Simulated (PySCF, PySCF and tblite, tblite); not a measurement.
# C₇H₈FN: telling isomers apart by computed NMR, part 4 of 4

PySCF and tblite. Atoms count from 0. The steps go on from the part before.

## 21. Averages, isomer D: properties at WP04/pcSseg-1 in acetonitrile

Job settings and geometry (Å):

```
{"job": {"study": "conf", "smiles": "N#C[C@H]1[C@@H]2C[C@H]1[C@@H](F)C2", "search": {"seed": 5464, "n_embed": 45, "ff_keep": 10, "window": 2.5, "nmax": 2, "temps": [250, 298.15, 350], "t_ref": 298.15, "order": 0.001}, "level": {"nmr": {"xc": "WP04", "basis": "pcSseg-1", "solvent": "acetonitrile"}, "sp": {"xc": "PBE0", "basis": "def2-SVP", "solvent": "acetonitrile"}, "j": {"xc": "B3LYP", "basis": {"default": "6-31G*", "H": "pcJ-1", "F": "pcJ-1"}, "nuclei": ["H", "F", "P", "Si", "B"]}}, "kind": "conf"}, "charge": 0, "multiplicity": 1}
N      3.129005     0.538389     0.238298
C      2.163309    -0.061439     0.109303
C      0.950762    -0.808850    -0.046235
C     -0.209578    -0.567315     0.952624
C     -0.356811     0.954692     0.895490
C     -0.275833     1.143337    -0.634325
F     -1.436247     1.681871    -1.142399
C     -0.105741    -0.316391    -1.063866
C     -1.148690    -1.016442    -0.177581
H      1.187356    -1.867094    -0.173432
H     -0.211971    -1.034462     1.932523
H      0.439881     1.478926     1.420982
H     -1.319845     1.293581     1.274881
H      0.534389     1.800586    -0.964236
H     -0.013157    -0.512219    -2.127393
H     -1.180483    -2.093626    -0.319249
H     -2.153345    -0.601514    -0.185295
```

The program printed:

```text
conformer  sym    E(xTB)   E(DFT)   G(298.15 K)  weight  dipole/D
    1     C1      0.000    0.000    0.000   1.0000    4.294

mean shielding (ppm) by class
class atoms           250 K   298.15 K      350 K
  0 N  0            -17.339    -17.339    -17.339
  1 C  1             51.544     51.544     51.544
  2 C  2            140.058    140.058    140.058
  3 C  3            127.144    127.144    127.144
  4 C  4            135.198    135.198    135.198
  5 C  5             74.346     74.346     74.346
  6 F  6             387.69     387.69     387.69
  7 C  7            121.752    121.752    121.752
  8 C  8            138.662    138.662    138.662
  9 H  9              29.13      29.13      29.13
 10 H  10            29.169     29.169     29.169
 11 H  11            29.372     29.372     29.372
 12 H  12            29.902     29.902     29.902
 13 H  13            26.375     26.375     26.375
 14 H  14            28.973     28.973     28.973
 15 H  15            30.082     30.082     30.082
 16 H  16             30.41      30.41      30.41
```

Run time: 62 s. Hardware: 1 thread of Intel Xeon 6985P-C at 2.30GHz, shared host. This counts the runs that the step sums up.

The search (ETKDG and KDG, MMFF94s, GFN2-xTB) embedded 45 structures, kept 1 distinct ones after the force field and 1 after xTB; 1 was carried on (window 2.5 kcal/mol at the search's own energies). Energies: PBE0/def2-SVP in acetonitrile with D3(BJ).

The conformers at 298 K:

| no. | group | mirror pair | ΔE xTB | ΔE DFT | ΔG | weight (%) | μ (D) | A, B, C (GHz) |
| --- | --- | --- | --- | --- | --- | --- | --- | --- |
| 1 | C1 | no | 0.00 | 0.00 | 0.00 | 100.0 | 4.29 | 2.85, 1.47, 1.25 |

Energies in kcal/mol. ΔG holds xTB vibrations and rotation, symmetry numbers and mirror pairs.

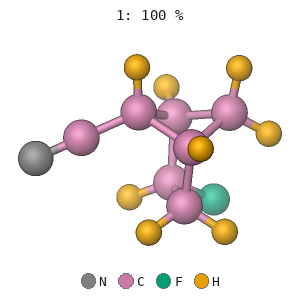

The one conformer.

Shifts against references run at the same level (1H TMS 31.98, 13C TMS 175.9 ppm of shielding), by class of atoms, at 298 K:

| atoms | environment | average |
| --- | --- | --- |
| C1 | nitrile carbon | 124.4 |
| C5 | sp3 CH bonded to F | 101.6 |
| C7 | sp3 CH in a ring | 54.2 |
| C3 | sp3 CH in a ring | 48.8 |
| C4 | sp3 CH2 in a ring | 40.7 |
| C8 | sp3 CH2 in a ring | 37.3 |
| C2 | sp3 CH α to a nitrile | 35.9 |
| H13 | hydrogen on an sp3 CH bonded to F | 5.60 |
| H14 | hydrogen on an sp3 CH in a ring | 3.00 |
| H9 | hydrogen on an sp3 CH α to a nitrile | 2.85 |
| H10 | hydrogen on an sp3 CH in a ring | 2.81 |
| H11 | hydrogen on an sp3 CH2 in a ring | 2.61 |
| H12 | hydrogen on an sp3 CH2 in a ring | 2.07 |
| H15 | hydrogen on an sp3 CH2 in a ring | 1.89 |
| H16 | hydrogen on an sp3 CH2 in a ring | 1.57 |
| N0 | nitrile nitrogen | -17.3 (σ) |
| F6 | fluorine on an sp3 carbon | 387.7 (σ) |

Couplings (Hz, B3LYP/pcJ-1+6-31G*; one pair named for each class, the eight largest averages at most for each number of bonds), from conformers that hold 100 % of the weight:

| pair | bonds | average |
| --- | --- | --- |
| F6–H13 | 2 | 63.9 |
| H11–H12 | 2 | -13.6 |
| H15–H16 | 2 | -8.9 |
| F6–H12 | 3 | 30.3 |
| F6–H11 | 3 | 13.6 |
| H11–H13 | 3 | 8.1 |
| H9–H10 | 3 | 3.5 |
| H9–H14 | 3 | 3.4 |
| H10–H15 | 3 | 3.3 |
| H14–H15 | 3 | 2.9 |
| H13–H14 | 3 | 2.0 |
| H10–H14 | 4 | 5.6 |
| H9–H12 | 4 | 2.3 |
| F6–H15 | 4 | 2.2 |
| F6–H16 | 4 | 2.2 |
| H11–H15 | 4 | 2.1 |
| F6–H10 | 4 | 1.2 |
| F6–H9 | 4 | 1.2 |
| H13–H16 | 4 | -1.0 |

Effective distances for nuclear Overhauser effects, ⟨r⁻⁶⟩^(−1/6) as a mean over all pairs of two classes, so longer than the nearest pair where a class holds remote atoms (Å): H11···H12 1.78; H15···H16 1.79; H9···H15 2.38; H11···H13 2.41; H12···H16 2.53; H10···H11 2.65; H13···H14 2.65; H9···H10 2.66.

## 22. Shieldings, isomer C, conformer 1: mPW1PW91/pcSseg-1 in acetonitrile

Job settings and geometry (Å):

```
{"job": {"xc": "mPW1PW91", "basis": "pcSseg-1", "solvent": "acetonitrile", "scf": {"aux": "def2-universal-jkfit"}, "kind": "nmr", "pop": false}, "charge": 0, "multiplicity": 1}
N      2.169475     2.700741     0.391644
C      1.399262     1.855449     0.496482
C      0.436582     0.784914     0.621175
C      0.883499    -0.558661    -0.021248
C     -0.316526    -1.455625     0.307453
C     -1.447759    -0.473241    -0.061994
F     -2.186994    -0.157610     1.048881
C     -0.619856     0.730856    -0.517845
C      0.456366     0.039523    -1.376798
H      0.047062     0.736736     1.642291
H      1.881854    -0.960245     0.143420
H     -0.367462    -1.725514     1.363108
H     -0.336840    -2.363535    -0.297352
H     -2.152778    -0.847775    -0.813081
H     -1.151568     1.621085    -0.846769
H      1.184365     0.738727    -1.786534
H      0.114321    -0.653795    -2.146427
```

The program printed:

```text
final grid: 144032 points
cycle   1  E = -425.8985382332  dE =  1.475e+00  |g| = 5.970e-01  |ddm| = 3.817e+00
cycle   2  E = -425.7948408204  dE =  1.037e-01  |g| = 9.564e-01  |ddm| = 1.243e+00
cycle   3  E = -425.9621834825  dE = -1.673e-01  |g| = 1.660e-01  |ddm| = 8.029e-01
cycle   4  E = -425.9676418512  dE = -5.458e-03  |g| = 5.467e-02  |ddm| = 1.532e-01
cycle   5  E = -425.9681957008  dE = -5.538e-04  |g| = 1.178e-02  |ddm| = 4.502e-02
cycle   6  E = -425.9682209498  dE = -2.525e-05  |g| = 3.783e-03  |ddm| = 1.280e-02
cycle   7  E = -425.9682237314  dE = -2.782e-06  |g| = 7.875e-04  |ddm| = 3.979e-03
cycle   8  E = -425.9682238735  dE = -1.421e-07  |g| = 1.648e-04  |ddm| = 8.718e-04
cycle   9  E = -425.9682238789  dE = -5.370e-09  |g| = 6.948e-05  |ddm| = 1.797e-04
cycle  10  E = -425.9682238800  dE = -1.122e-09  |g| = 8.148e-06  |ddm| = 6.757e-05
cycle  11  E = -425.9682238800  dE = -1.489e-11  |g| = 2.196e-06  |ddm| = 9.913e-06
converged SCF energy = -425.9682238800

GIAO shielding tensors (ppm)
atom      isotropic    diamagn.    paramagn.     s11        s22        s33       span
  0 N      -14.611     342.660    -357.270   -183.382   -166.087    305.637    489.018
  1 C       53.574     258.044    -204.470    -67.221    -61.925    289.869    357.090
  2 C      149.615     251.458    -101.843    141.020    151.353    156.473     15.453
  3 C      139.194     245.730    -106.536    122.018    138.402    157.161     35.143
  4 C      145.426     247.802    -102.376    131.975    146.384    157.919     25.944
  5 C       89.925     243.850    -153.925     54.543     72.281    142.950     88.407
  6 F      382.762     473.840     -91.079    358.377    367.064    422.844     64.466
  7 C      133.043     247.080    -114.037    117.405    131.621    150.104     32.699
  8 C      147.236     251.096    -103.860    134.874    152.349    154.484     19.610
  9 H       28.855      28.945      -0.090     22.247     29.706     34.611     12.365
 10 H       28.903      30.617      -1.714     24.160     26.440     36.107     11.947
 11 H       29.786      28.904       0.881     26.477     26.863     36.017      9.540
 12 H       29.264      28.900       0.364     25.664     26.280     35.849     10.185
 13 H       26.003      28.868      -2.865     21.962     26.359     29.688      7.726
 14 H       28.657      30.913      -2.257     24.398     26.466     35.106     10.708
 15 H       29.189      31.617      -2.428     24.885     28.468     34.214      9.329
 16 H       30.388      30.638      -0.250     25.567     27.718     37.879     12.312
```

Wall time 21 s (1 thread of Intel Xeon 6985P-C at 2.30GHz, shared host).

This run: HOMO -8.79 eV, LUMO 0.65 eV; dipole 5.42 D.

## 23. Single-point energy, isomer C, conformer 1: revPBE/6-31+G* in acetonitrile

Changed since step 22:

```diff
@@ -1,2 +1,2 @@
-{"job": {"xc": "mPW1PW91", "basis": "pcSseg-1", "solvent": "acetonitrile", "scf": {"aux": "def2-universal-jkfit"}, "kind": "nmr", "pop": false}, "charge": 0, "multiplicity": 1}
+{"job": {"xc": "revPBE", "basis": "6-31+G*", "solvent": "acetonitrile", "kind": "sp"}, "charge": 0, "multiplicity": 1}
 N      2.169475     2.700741     0.391644
```

The program printed:

```text
coarse grid: 14712 points
cycle   1  E = -425.9952900748  dE =  1.165e+00  |g| = 6.088e-01  |ddm| = 7.138e+00
cycle   2  E = -425.7868101928  dE =  2.085e-01  |g| = 1.161e+00  |ddm| = 9.078e+00
cycle   3  E = -426.0576348974  dE = -2.708e-01  |g| = 3.094e-01  |ddm| = 6.277e+00
cycle   4  E = -426.0791702688  dE = -2.154e-02  |g| = 7.235e-02  |ddm| = 7.938e-01
cycle   5  E = -426.0802197478  dE = -1.049e-03  |g| = 1.856e-02  |ddm| = 2.222e-01
cycle   6  E = -426.0802886627  dE = -6.891e-05  |g| = 6.629e-03  |ddm| = 5.222e-02
cycle   7  E = -426.0802964931  dE = -7.830e-06  |g| = 2.168e-03  |ddm| = 2.328e-02
final grid: 144032 points
cycle   8  E = -425.9954577147  dE = -5.137e-05  |g| = 1.741e-02  |ddm| = 3.078e-01
cycle   9  E = -425.9952939684  dE =  1.637e-04  |g| = 3.232e-02  |ddm| = 2.205e-01
cycle  10  E = -425.9955292174  dE = -2.352e-04  |g| = 3.486e-03  |ddm| = 1.384e-01
cycle  11  E = -425.9955312450  dE = -2.028e-06  |g| = 1.571e-03  |ddm| = 1.173e-02
cycle  12  E = -425.9955317390  dE = -4.940e-07  |g| = 5.186e-04  |ddm| = 2.942e-03
cycle  13  E = -425.9955317959  dE = -5.692e-08  |g| = 6.881e-05  |ddm| = 1.339e-03
cycle  14  E = -425.9955317969  dE = -9.637e-10  |g| = 2.097e-05  |ddm| = 2.683e-04
converged SCF energy = -425.9955317969
```

It took 8.9 s on 1 thread of Intel Xeon 6985P-C at 2.30GHz, shared host.

In short: HOMO -7.26 eV, LUMO -0.43 eV; dipole 5.52 D.

## 24. Averages, isomer C: properties at mPW1PW91/pcSseg-1 in acetonitrile

Job settings and geometry (Å):

```
{"job": {"study": "conf", "smiles": "N#C[C@@H]1[C@@H]2C[C@H]1[C@H](F)C2", "search": {"seed": 5464, "n_embed": 45, "ff_keep": 10, "window": 2.5, "nmax": 2, "temps": [250, 298.15, 350], "t_ref": 298.15, "order": 0.001}, "level": {"nmr": {"xc": "mPW1PW91", "basis": "pcSseg-1", "solvent": "acetonitrile", "scf": {"aux": "def2-universal-jkfit"}}, "sp": {"xc": "revPBE", "basis": "6-31+G*", "solvent": "acetonitrile"}, "alter": {"geometry": "GFN1-xTB"}, "change": "mPW1PW91/pcSseg-1; solvent acetonitrile; energies revPBE/6-31+G*; aux def2-universal-jkfit; GFN1-xTB geometries"}, "kind": "conf"}, "charge": 0, "multiplicity": 1}
N      2.169475     2.700741     0.391644
C      1.399262     1.855449     0.496482
C      0.436582     0.784914     0.621175
C      0.883499    -0.558661    -0.021248
C     -0.316526    -1.455625     0.307453
C     -1.447759    -0.473241    -0.061994
F     -2.186994    -0.157610     1.048881
C     -0.619856     0.730856    -0.517845
C      0.456366     0.039523    -1.376798
H      0.047062     0.736736     1.642291
H      1.881854    -0.960245     0.143420
H     -0.367462    -1.725514     1.363108
H     -0.336840    -2.363535    -0.297352
H     -2.152778    -0.847775    -0.813081
H     -1.151568     1.621085    -0.846769
H      1.184365     0.738727    -1.786534
H      0.114321    -0.653795    -2.146427
```

The program printed:

```text
conformer  sym    E(xTB)   E(DFT)   G(298.15 K)  weight  dipole/D
    1     C1      0.000    0.000    0.000   1.0000    5.524

mean shielding (ppm) by class
class atoms           250 K   298.15 K      350 K
  0 N  0            -14.611    -14.611    -14.611
  1 C  1             53.574     53.574     53.574
  2 C  2            149.615    149.615    149.615
  3 C  3            139.194    139.194    139.194
  4 C  4            145.426    145.426    145.426
  5 C  5             89.925     89.925     89.925
  6 F  6            382.762    382.762    382.762
  7 C  7            133.043    133.043    133.043
  8 C  8            147.236    147.236    147.236
  9 H  9             28.855     28.855     28.855
 10 H  10            28.903     28.903     28.903
 11 H  11            29.786     29.786     29.786
 12 H  12            29.265     29.265     29.265
 13 H  13            26.003     26.003     26.003
 14 H  14            28.657     28.657     28.657
 15 H  15            29.189     29.189     29.189
 16 H  16            30.388     30.388     30.388
```

It took 30 s on 1 thread of Intel Xeon 6985P-C at 2.30GHz, shared host. This counts the runs that the step sums up.

Against the first level, at 298 K (shieldings, ppm; largest changes first):

| atoms | WP04/pcSseg-1 in acetonitrile | mPW1PW91/pcSseg-1 in acetonitrile | change |
| --- | --- | --- | --- |
| C5 | 74.0 | 89.9 | +15.9 |
| C3 | 126.6 | 139.2 | +12.6 |
| C7 | 120.5 | 133.0 | +12.6 |
| C4 | 133.9 | 145.4 | +11.6 |
| C8 | 136.0 | 147.2 | +11.3 |
| C2 | 138.4 | 149.6 | +11.2 |
| C1 | 47.6 | 53.6 | +5.9 |
| F6 | 381.8 | 382.8 | +0.9 |
| H13 | 26.46 | 26.00 | -0.46 |
| H15 | 29.59 | 29.19 | -0.40 |

Weights: from PBE0/def2-SVP in acetonitrile energies 1: 100 %; from revPBE/6-31+G* in acetonitrile energies 1: 100 % (with a dispersion term where the level has one and the same thermal terms, so they don't follow from the SCF energies alone). Times: 62 s and 30 s.

## 25. Which isomer fits the signals?

Job settings and geometry (Å):

```
{"job": {"study": "set", "relation": "diastereomers", "members": [{"smiles": "[N:1]#[C:2][C@@H:3]1[C@H:4]2[CH2:5][C@H:6]([F:7])[C@@H:8]1[CH2:9]2"}, {"smiles": "[N:1]#[C:2][C@H:3]1[C@H:4]2[CH2:5][C@@H:6]([F:7])[C@@H:8]1[CH2:9]2"}, {"smiles": "[N:1]#[C:2][C@@H:3]1[C@H:4]2[CH2:5][C@@H:6]([F:7])[C@@H:8]1[CH2:9]2"}, {"smiles": "[N:1]#[C:2][C@H:3]1[C@H:4]2[CH2:5][C@H:6]([F:7])[C@@H:8]1[CH2:9]2"}], "charge": 0, "search": {"seed": 5464, "n_embed": 45, "ff_keep": 10, "window": 2.5, "nmax": 2, "temps": [250, 298.15, 350], "t_ref": 298.15, "order": 0.001}, "level": {"nmr": {"xc": "WP04", "basis": "pcSseg-1", "solvent": "acetonitrile"}, "sp": {"xc": "PBE0", "basis": "def2-SVP", "solvent": "acetonitrile"}, "j": {"xc": "B3LYP", "basis": {"default": "6-31G*", "H": "pcJ-1", "F": "pcJ-1"}, "nuclei": ["H", "F", "P", "Si", "B"]}}, "dp4": {"C": [2.0, 10], "H": [0.12, 10]}, "second_levels": [{"nmr": {"xc": "mPW1PW91", "basis": "pcSseg-1", "solvent": "acetonitrile", "scf": {"aux": "def2-universal-jkfit"}}, "wide": true, "sp": {"xc": "revPBE", "basis": "6-31+G*", "solvent": "acetonitrile"}, "alter": {"geometry": "GFN1-xTB"}, "change": "mPW1PW91/pcSseg-1; solvent acetonitrile; energies revPBE/6-31+G*; aux def2-universal-jkfit; GFN1-xTB geometries"}], "kind": "set"}, "charge": 0, "multiplicity": 1}
N      3.446386     0.303491    -0.526430
C      2.377538     0.340749    -0.121074
C      1.043223     0.386147     0.399416
C      0.273220    -0.956679     0.322918
C     -1.058193    -0.565879     0.965591
C     -1.283639     0.780902     0.244373
F     -2.430031     0.765042    -0.515517
C     -0.028697     0.814957    -0.630860
C      0.017599    -0.629002    -1.156588
H      1.046714     0.905452     1.361664
H      0.732809    -1.887648     0.639827
H     -0.996035    -0.456856     2.047336
H     -1.855043    -1.268204     0.725341
H     -1.380577     1.641359     0.914560
H      0.106419     1.676417    -1.277078
H      0.874369    -0.820806    -1.797216
H     -0.893059    -1.017411    -1.606174
```

The program printed:

```text
isomer  G rel   conformers  SMILES
A     0.837      1   N#C[C@@H]1[C@@H]2C[C@H]1[C@@H](F)C2
B     0.000      1   N#C[C@H]1[C@@H]2C[C@H]1[C@H](F)C2
C     0.474      1   N#C[C@@H]1[C@@H]2C[C@H]1[C@H](F)C2
D     0.090      1   N#C[C@H]1[C@@H]2C[C@H]1[C@@H](F)C2

signals of isomer C at the second level: probabilities [0.0, 0.0, 1.0, 0.0]
```

The 4 candidates (diastereomers), with energies and dipoles from their ensembles above, at 298 K; shieldings at WP04/pcSseg-1 in acetonitrile:

| isomer | SMILES | conformers | ΔE | ΔG | μ rms (D) |
| --- | --- | --- | --- | --- | --- |
| A | N#C[C@@H]1[C@@H]2C[C@H]1[C@@H](F)C2 | 1 | 0.96 | 0.84 | 3.96 |
| B | N#C[C@H]1[C@@H]2C[C@H]1[C@H](F)C2 | 1 | 0.00 | 0.00 | 6.96 |
| C | N#C[C@@H]1[C@@H]2C[C@H]1[C@H](F)C2 | 1 | 0.59 | 0.47 | 5.04 |
| D | N#C[C@H]1[C@@H]2C[C@H]1[C@@H](F)C2 | 1 | 0.12 | 0.09 | 4.29 |

Energies in kcal/mol.

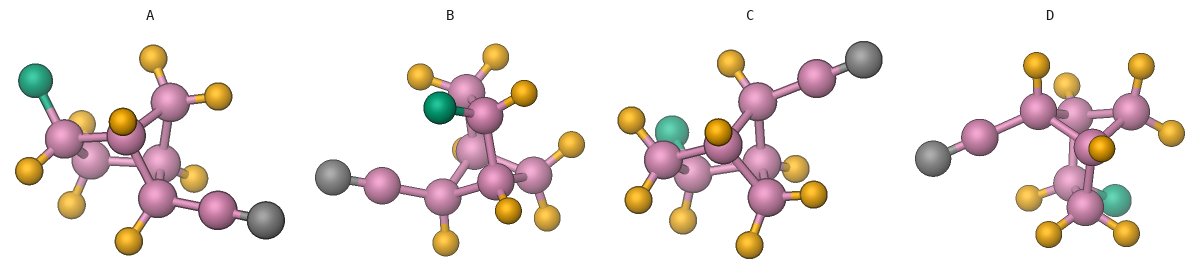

The leading conformer of each candidate.

The signals of isomer C, computed at a second level (mPW1PW91/pcSseg-1 in acetonitrile on GFN1-xTB geometries), stand in for a spectrum. The test takes 7 C values, 8 H values (hydrogens on carbon alone). Each candidate's shieldings are matched to them by assigned atoms (like hydrogens of one group may swap) by a straight-line fit, or by a shift alone where signals are few or close (slope 1; a small slope inflates the errors), and the errors are weighed by Student-t tails (C: width 2.0 ppm, H: width 0.12 ppm).

| candidate | C slope | C mean error | C largest | H slope | H mean error | H largest | P(C) | P(H) | P(all) |
| --- | --- | --- | --- | --- | --- | --- | --- | --- | --- |
| A | 0.96 | 1.8 | 5.5 | 0.86 | 0.17 | 0.52 | 57.2 | 0.0 | 0.0 |
| B | 0.96 | 3.2 | 7.0 | 0.96 | 0.23 | 0.67 | 0.1 | 0.0 | 0.0 |
| C | 0.97 | 1.9 | 5.5 | 0.95 | 0.04 | 0.10 | 42.3 | 100.0 | 100.0 |
| D | 0.95 | 2.8 | 7.5 | 0.94 | 0.17 | 0.65 | 0.4 | 0.0 | 0.0 |

Errors in ppm, probabilities in per cent.

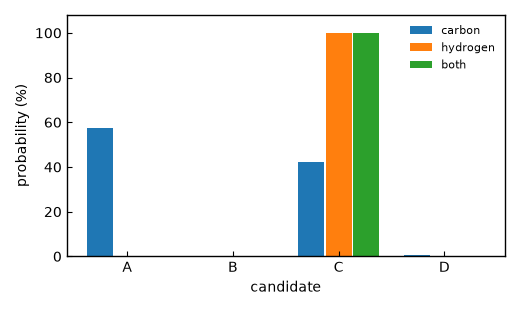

Probabilities for the signals of isomer C.

## 26. Results

The summary covers parts 1 to 4.

```
                                                               quantity                                                 value
                                                   conformers, isomer A  1; the first in weight is no. 1 (C1), 100 % at 298 K
                                      root-mean-square dipole, isomer A                                                3.96 D
          averaged 13C shifts, isomer A (WP04/pcSseg-1 in acetonitrile)        127.3, 101.0, 54.2, 49.1, 41.8, 38.7, 38.3 ppm
           averaged 1H shifts, isomer A (WP04/pcSseg-1 in acetonitrile)    5.41, 2.98, 2.79, 2.45, 2.33, 2.32, 1.99, 1.80 ppm
                                                   conformers, isomer B  1; the first in weight is no. 1 (C1), 100 % at 298 K
                                      root-mean-square dipole, isomer B                                                6.96 D
          averaged 13C shifts, isomer B (WP04/pcSseg-1 in acetonitrile)        125.4, 101.9, 56.0, 49.8, 40.7, 38.3, 34.8 ppm
           averaged 1H shifts, isomer B (WP04/pcSseg-1 in acetonitrile)    5.46, 3.07, 2.91, 2.81, 2.45, 2.30, 1.79, 1.07 ppm
                                                   conformers, isomer C  1; the first in weight is no. 1 (C1), 100 % at 298 K
                                      root-mean-square dipole, isomer C                                                5.04 D
          averaged 13C shifts, isomer C (WP04/pcSseg-1 in acetonitrile)        128.3, 101.9, 55.5, 49.4, 42.1, 40.0, 37.5 ppm
           averaged 1H shifts, isomer C (WP04/pcSseg-1 in acetonitrile)    5.52, 3.01, 2.85, 2.75, 2.39, 2.35, 1.98, 1.34 ppm
                                                   conformers, isomer D  1; the first in weight is no. 1 (C1), 100 % at 298 K
                                      root-mean-square dipole, isomer D                                                4.29 D
          averaged 13C shifts, isomer D (WP04/pcSseg-1 in acetonitrile)        124.4, 101.6, 54.2, 48.8, 40.7, 37.3, 35.9 ppm
           averaged 1H shifts, isomer D (WP04/pcSseg-1 in acetonitrile)    5.60, 3.00, 2.85, 2.81, 2.61, 2.07, 1.89, 1.57 ppm
                                                  lowest in free energy           B, C, D, within 0.5 kcal/mol of one another
signals of C (mPW1PW91/pcSseg-1 in acetonitrile on GFN1-xTB geometries)                                     best fit C, 100 %
```

In words: The search found one conformer for isomer A in the window, so the averages are its own values. The search found one conformer for isomer B in the window, so the averages are its own values. The search found one conformer for isomer C in the window, so the averages are its own values. The search found one conformer for isomer D in the window, so the averages are its own values. Going from WP04/pcSseg-1 in acetonitrile to mPW1PW91/pcSseg-1 in acetonitrile moves C5 of isomer C most, by 15.9 ppm of raw shielding (the geometries differ too). The test names the right isomer, C, with 100 %. The stand-in spectrum is computed, so it shares conformers and some errors with the candidates; a measured one would test harder.
